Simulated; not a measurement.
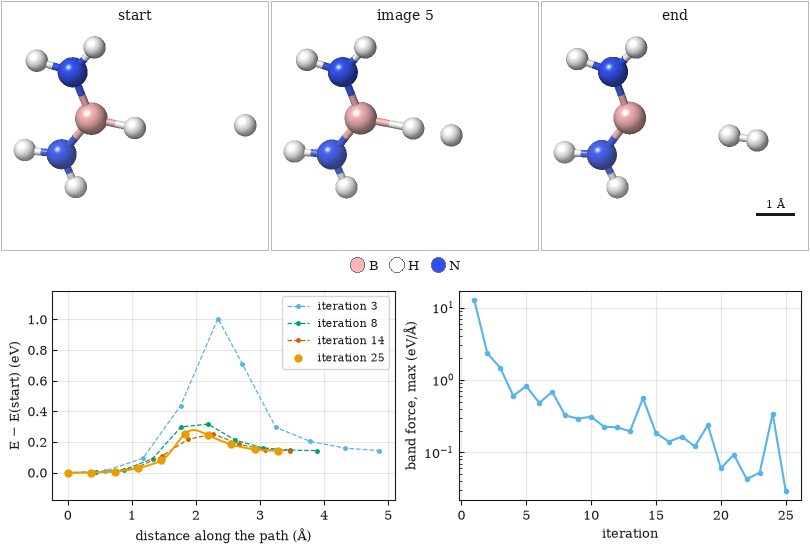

A nudged-elastic-band calculation for BN2H6 (multiplicity 2), made up at the start of BN₂H₅ and H. Images are numbered from 0 (start) to 9 (end). The plot follows the band through its iterations. A ball-and-stick model, seen at a tilt.

All numbers below come from UKS PBE/6-31G* in the program. Run with 8 movable images; no climbing image; force threshold 0.03 eV/Å; iteration limit 60; starting path through a guess of the saddle point.

> Judge this run.

The run is converged, with reservations. The band converged in 25 iterations. The largest component of the band force went from 13 to 0.029 eV/Å. No image climbed, so unless symmetry puts the highest image on the saddle point, the true maximum along this path can be higher. The first iteration put the highest image at 2.396 eV. The highest point, image 5, lies 0.252 eV above the start and 0.108 eV above the end; the end is at +0.144 eV relative to the start.

Limits of the set-up: the start holds two separate molecules, 3.0 Å apart at their closest, whose relative position is a soft coordinate and is computed without a dispersion correction.

The run took 5.9 min on 1 thread of Arm Neoverse V2 (shared host), peak memory 0.13 GiB.
